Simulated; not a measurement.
AsH₃OZn···HF

The calculation's input:

```
crystal:
  periodic: [false, false, false]
  atoms:
    - { symbol: Zn, position_ang: [0.294603, -0.676099, 0.935372] }
    - { symbol: F, position_ang: [-0.311937, 0.0056, -2.010192] }
    - { symbol: O, position_ang: [0.590696, -2.426698, 1.068576] }
    - { symbol: H, position_ang: [-0.38313, 0.766118, -1.512026] }
    - { symbol: As, position_ang: [-0.012894, 1.700423, 1.099971] }
    - { symbol: H, position_ang: [0.467109, -2.924481, 0.256701] }
    - { symbol: H, position_ang: [0.721861, 1.931761, -0.226511] }
    - { symbol: H, position_ang: [-1.366208, 1.623377, 0.388309] }
basis:
  gaussian: { orbitals: def2-SVP }
hamiltonian:
  xc: pbe0
relax:
  f_tol: 0.03
  max_steps: 50
output:
  orbitals: {}
```

Launched as:

```sh
dft run input.yaml --threads 2 --pin off --max-ram 3072MiB --backend cpu --events-out ev --progress --plain --runs-dir out
```

The fields are those of the run's last geometry, not of the input's.

Computed with an electronic-structure code, RKS PBE0/def2-SVP.

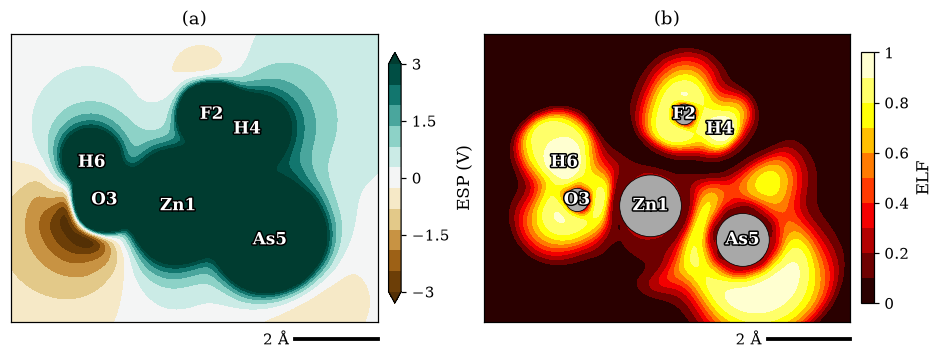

Figure 1. (a) molecular electrostatic potential; (b) electron localisation function on the plane of atoms Zn1, O3 and H6. Grey discs cover the atomic cores in the ELF map.

### Describe what can be read from this map.

Atoms in the plane: Zn, F, O, H and As. Zn1···F2 (2.37 Å): the ELF dips to about 0.05 between them. Zn–O (1.78 Å): the ELF peaks at about 0.85 in the valence shell of O, 0.6 Å from its nucleus, and is about 0.15 at the midpoint. Zn–As (2.39 Å): the ELF peaks at about 0.75 in the valence shell of As, 1.2 Å from its nucleus, and is about 0.70 at the midpoint. F–H (0.93 Å): the ELF climbs to about 1 towards the hydrogen, as it does in any bond to H: a covalent bond by its length. O–H (0.96 Å): the ELF climbs to about 1 towards the hydrogen: a covalent bond by its length. The ELF also peaks beside As5, O3 and F2, away from the bonds: lone-pair regions. Outside the dense part of the complex the potential is most negative (−3.3 V) near O3.

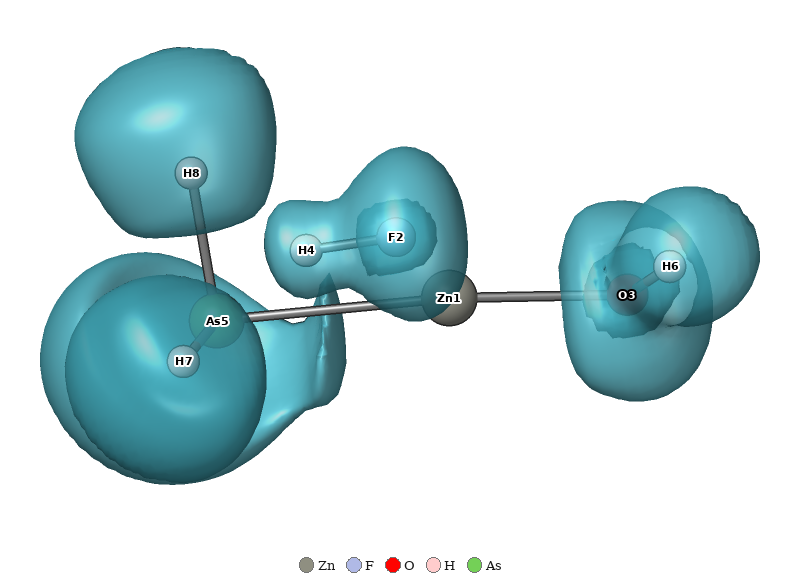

Figure 2. Isosurface of the electron localisation function at 0.75 (cyan), seen from one side. Core shells and regions of very low density are left out.

### Describe the localisation domains.

The ELF exceeds this value in two regions around hydrogen nuclei, one lobe on As, pointing away from the bonds (lone pairs), one joined region spread over several atoms (F, H), in which their bonds and any lone pairs are merged and one joined region spread over several atoms (H, O), in which their bonds and any lone pairs are merged.

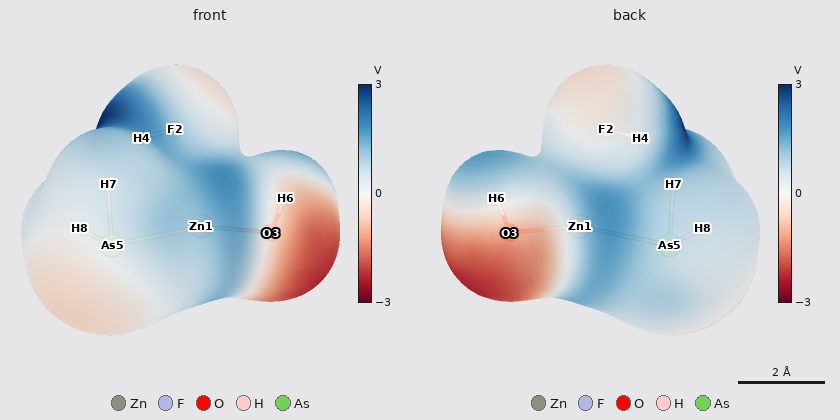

Figure 3. The electrostatic potential painted on the density surface at 0.002 e/bohr³, seen from the front and from behind; the colour scale runs from red (negative) to blue (positive).

### Where is the surface potential most negative and most positive?

The most negative region (about −2.3 V) lies over O3, the most positive (about +2.9 V) over H4. O3 is a likely acceptor of a hydrogen bond.

Cost: the PBE0/def2-SVP relaxation behind this (8 atoms in its input) needed 35 s (wall time) on 2 threads of AMD EPYC 9R14 (Zen 4), with a peak memory of 0.29 GiB. The host was shared, and the program was a development build.
